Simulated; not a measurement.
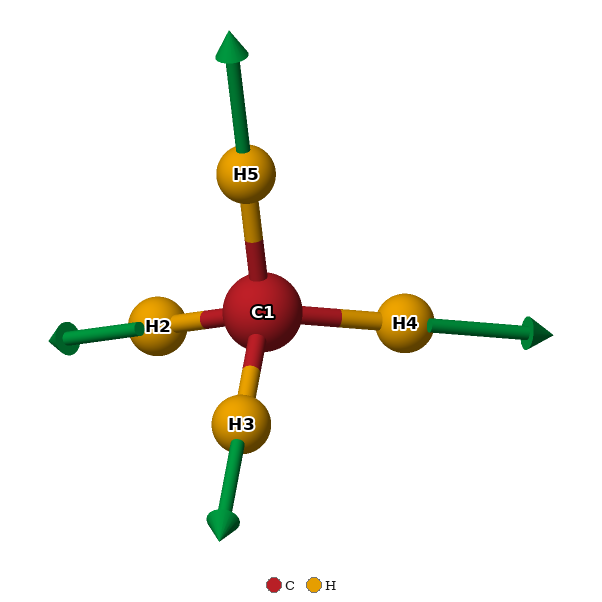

The arrows show one normal mode. Harmonic vibrations computed with RKS PBE0-D4/def2-TZVP at a stationary point of the same level.

> Describe the motion.

Mostly in-phase stretching of 4 C–H bonds.

> Estimate its harmonic wavenumber.

3047 cm⁻¹; it is mode 6 of 9 counted from the lowest.

Run time: the PBE0-D4/def2-TZVP vibrational analysis behind this (5 atoms in its input) took 1.1 s of wall time on 4 threads of Arm Neoverse V2. The host was shared with other jobs. The program was a development build.
